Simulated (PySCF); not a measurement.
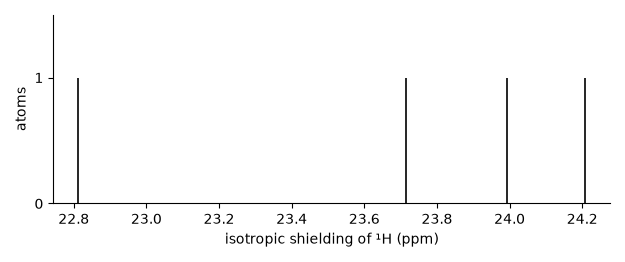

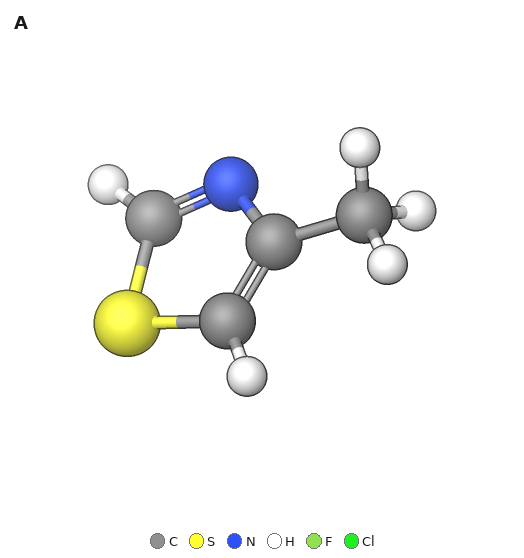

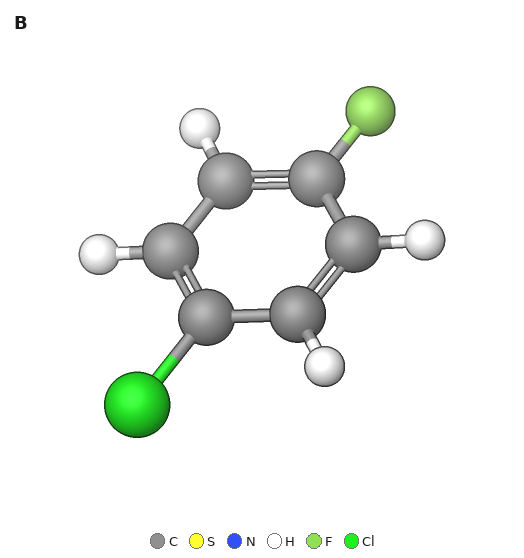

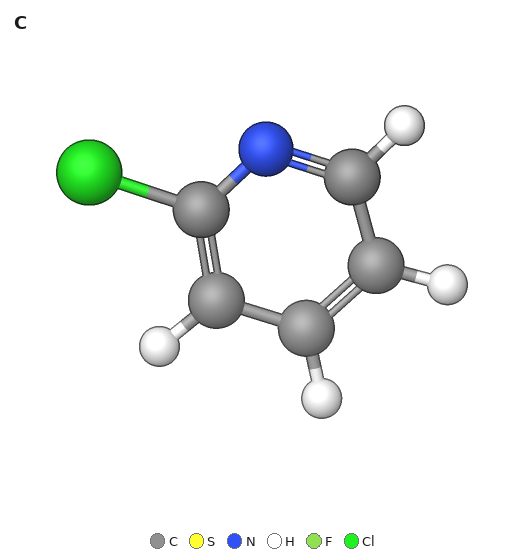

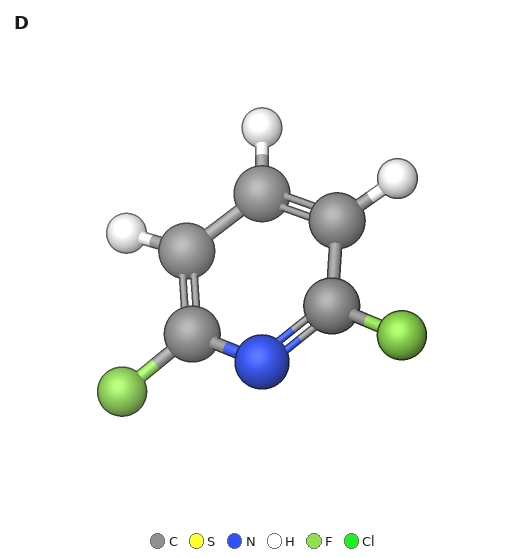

The sticks are computed shieldings of one of the molecules, for one fixed geometry (PBE0-D3(BJ)/def2-TZVP) with near-equal lines merged to their mean. Low shielding means a high chemical shift. Method: GIAO PBE0/pcSseg-2 NMR shielding, non-relativistic, gas phase (PySCF 2.14.0).

Match the spectrum to a structure.

Answer. C, `Clc1ccccn1`. Its 4 H atoms give lines at 22.81, 23.71, 23.99, 24.21 ppm.

Timing: 4 timed runs behind this (PBE0/pcSseg-2 NMR shielding; inputs of 11 to 12 atoms) needed 26 to 74 s of wall time each, on 1 to 2 threads of various AMD EPYC and Intel Xeon processors. The hosts were shared, so the times are rough.
